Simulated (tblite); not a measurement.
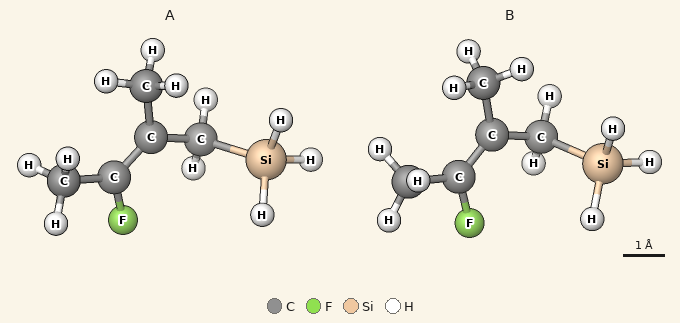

Two geometries of C5H11FSi, drawn at one scale. One is the start of a relaxation, the other its converged end. Style: ball-and-stick. Shown at a tilt.

These are results of GFN2-xTB geometry optimisation, gas phase in tblite, not measurements. 

Q: Which geometry has the lower energy?

A: Structure B is the relaxed one. The atom that moves furthest after the best rigid fit is an H atom (0.68 Å). By element the largest moves are H 0.68 Å, F 0.24 Å, C 0.19 Å, Si 0.16 Å. Near-neighbour distances that change, for instance: C–Si 1.871 → 1.911 Å, H–Si 1.498 → 1.467 Å, C–F 1.341 → 1.369 Å, C–C 1.523 → 1.495 Å. Bond angles that change, for instance: C–C–Si 116.3° → 111.1°, C–C–F 115.6° → 112.6°, C–C–C 126.3° → 129.0°. Among other motions, groups turn about C–C by about 40°, C–C by about 25°. The energy falls by 3.36 kcal/mol in 168 geometry steps.

Run time: the GFN2-xTB geometry optimisation behind this (18 atoms in its input) took 1.8 s (wall time) on one thread of Arm Neoverse N1, with a peak memory of 0.18 GiB. The host was shared with other jobs.
